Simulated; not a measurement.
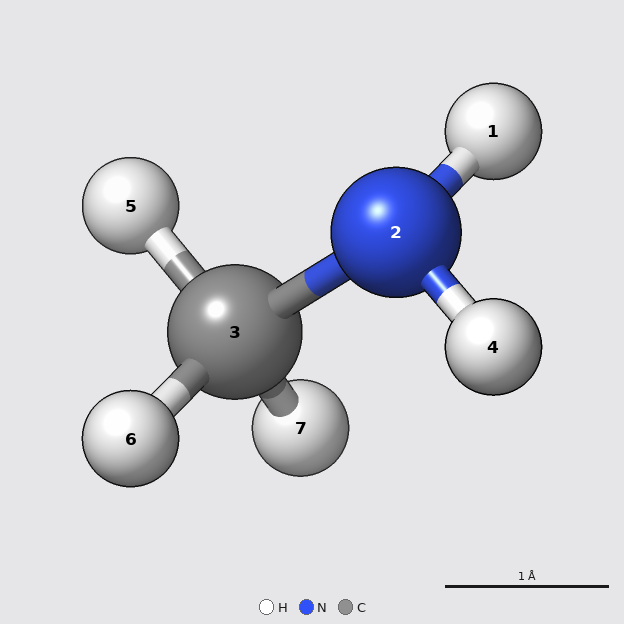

The view is orthographic, and the bar gives the scale. Computed geometry: PBE0-D4/def2-TZVP optimisation.

Give an XYZ file in the frame of the picture: x to the right, y up, z towards the viewer, origin at the mean of the atomic positions.

```xyz
7
CH5N
H    1.12   1.05   0.08
N    0.52   0.43   0.61
C   -0.47  -0.18  -0.26
H    1.12  -0.28   1.02
H   -1.11   0.59  -0.68
H   -1.11  -0.84   0.33
H   -0.07  -0.77  -1.09
```

Cost: the PBE0-D4/def2-TZVP relaxation behind this (7 atoms in its input) took 1.8 s (wall time) on 4 threads of Arm Neoverse V2. The host was shared with other jobs. The program was a development build.
